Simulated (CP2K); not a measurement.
# A workflow on C2H2ClFO (SMILES O/C(F)=C\Cl), part 2 of 2

CP2K 2026.2. Earlier steps stand in the parts before.

### 3 The harmonic vibrations at GFN2-xTB (run 2)

File molecule.xyz:

```xyz
7

O      5.505660     6.206668     7.812947
C      6.382905     5.997660     6.832153
F      7.189467     4.971196     7.103227
C      6.519319     6.667378     5.692390
Cl     5.468532     7.999047     5.346688
H      4.940302     6.957702     7.578725
H      7.258813     6.430441     4.951547
```

File run.inp:

```
&GLOBAL
  PROJECT run
  RUN_TYPE VIBRATIONAL_ANALYSIS
  PRINT_LEVEL LOW
&END GLOBAL

&FORCE_EVAL
  METHOD QS
  &DFT
    &QS
      METHOD XTB
      EPS_DEFAULT 1.0E-10
      &XTB
        GFN_TYPE TBLITE
        &TBLITE
          METHOD GFN2
        &END TBLITE
        CHECK_ATOMIC_CHARGES F
      &END XTB
    &END QS
    &POISSON
      PERIODIC NONE
      POISSON_SOLVER ANALYTIC
    &END POISSON
    &SCF
      SCF_GUESS ATOMIC
      EPS_SCF 1.0E-08
      MAX_SCF 150
      ADDED_MOS 2
      &DIAGONALIZATION
        ALGORITHM STANDARD
      &END DIAGONALIZATION
      &MIXING
        METHOD DIRECT_P_MIXING
        ALPHA 0.4
      &END MIXING
      &SMEAR ON
        METHOD FERMI_DIRAC
        ELECTRONIC_TEMPERATURE [K] 300
      &END SMEAR
    &END SCF
    ! extra output
    &PRINT
      &MOMENTS
        PERIODIC F
        REFERENCE COM
        MAX_MOMENT 1
      &END MOMENTS
      &MULLIKEN OFF
      &END MULLIKEN
      &HIRSHFELD OFF
      &END HIRSHFELD
    &END PRINT
  &END DFT
  ! atoms, cell and kinds
  &SUBSYS
    &CELL
      ABC 12.3 13 12.9
      PERIODIC NONE
    &END CELL
    &TOPOLOGY
      COORD_FILE_NAME molecule.xyz
      COORD_FILE_FORMAT XYZ
      &CENTER_COORDINATES
      &END CENTER_COORDINATES
    &END TOPOLOGY
  &END SUBSYS
&END FORCE_EVAL

&VIBRATIONAL_ANALYSIS
  DX 0.01
  INTENSITIES T
  NPROC_REP 1
  ! extra output
  &PRINT
    &PROGRAM_RUN_INFO ON
    &END PROGRAM_RUN_INFO
  &END PRINT
&END VIBRATIONAL_ANALYSIS
```

Started as:

```bash
$ OMP_NUM_THREADS=1 cp2k.psmp -i run.inp > run.out 2>&1
```

The log of the run, cut to the lines that bear on the results:

```text
CP2K| version string:                                       CP2K version 2026.2
[...]
 GLOBAL| Method name                                                        CP2K
[...]
 GLOBAL| Run type                                           VIBRATIONAL_ANALYSIS
[...]
                             - Atoms:                                          7
[...]
                             - Spherical basis functions:                     27
[...]
  Dipole moment [Debye]
    X=    0.00155339 Y=    0.00169454 Z=    0.00082619     Total=     0.00244276
 VIB|
[...]
 VIB|Frequency (cm^-1)  1.7753454397E+02    2.2547650982E+02    3.9162153239E+02
 VIB|IR int (KM/Mole)   5.8098986808E+00    9.6466684757E+00    2.4200195204E+00
[...]
 VIB|Frequency (cm^-1)  1.1050374157E+03    1.1685380407E+03    1.2928675277E+03
 VIB|IR int (KM/Mole)   1.1236236510E+02    1.9717168397E+02    1.2051964509E+02
[...]
 VIB|Frequency (cm^-1)  1.7314460342E+03    3.1453437095E+03    3.4431478830E+03
 VIB|IR int (KM/Mole)   2.3336905726E+02    4.5874146548E+00    1.2572671127E+02
[...]
```

Run time: 4.2 s. Hardware: 1 thread of Intel Xeon Platinum 8488C (Sapphire Rapids), shared host; peak memory 0.19 GiB.

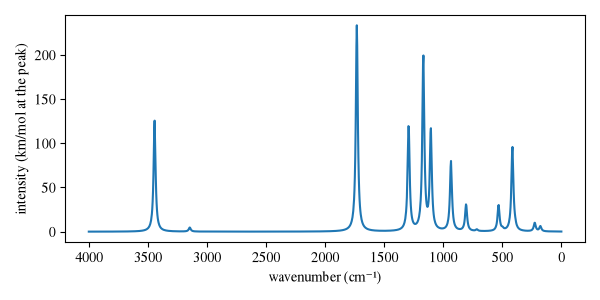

Harmonic infrared spectrum, unscaled, lines broadened by 10 cm⁻¹.

### 4 Outcome

This closing draws on all 2 parts.

```
                                                  quantity         value
                  run 1, GFN2-xTB: total energy at the end  -18.62099 Eh
run 1, GFN2-xTB: dipole moment (from atomic charges alone)        0.85 D
               run 2, GFN2-xTB: lowest harmonic wavenumber      178 cm⁻¹
              run 2, GFN2-xTB: highest harmonic wavenumber     3443 cm⁻¹
                        run 2, GFN2-xTB: zero-point energy   99.2 kJ/mol
```

The dipole (run 1, GFN2-xTB) comes from point charges on the atoms alone, without atomic dipoles, so it is partial. The optimisation (run 1, GFN2-xTB) took 10 steps and changed the energy by -0.296 eV. All 15 modes (run 2, GFN2-xTB) are real, so the shape is a minimum at this level.
